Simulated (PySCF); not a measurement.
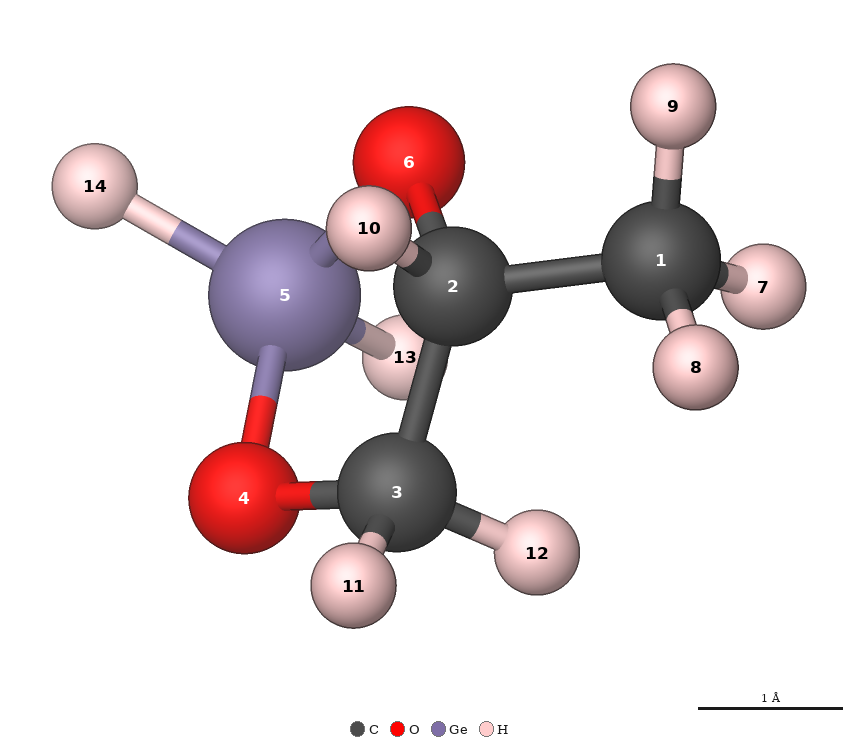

Atoms carry their numbers in the input. Geometry: a frame of a GFN2-xTB molecular-dynamics simulation, not a minimum.

Q: How are the neighbours of atom 2 arranged?

A: C2 has 4 neighbours (C1 at 1.52, C3 at 1.52, O6 at 1.48, H10 at 1.04 Å); the arrangement is tetrahedral.

Q: What is the geometry at C1?

A: C1 has 4 neighbours (C2 at 1.52, H7 at 1.10, H8 at 1.12, H9 at 1.13 Å); the arrangement is tetrahedral.

Q: What is the geometry at O6?

A: O6 has 2 neighbours (C2 at 1.48, Ge5 at 1.74 Å); the arrangement is bent.

Q: Describe the coordination of atom 3.

A: C3 has 4 neighbours (C2 at 1.52, O4 at 1.42, H11 at 1.13, H12 at 1.11 Å); the arrangement is tetrahedral.

Q: Which bond is the longest?

A: O4–Ge5, 1.800 Å.

Q: What is the dihedral angle C1–C2–O6–Ge5?

A: 134° in size, that is anticlinal.

The PBE0/pcSseg-1 NMR shielding run behind this (14 atoms in its input) took 64 s (wall time) on one thread (processor not recorded).
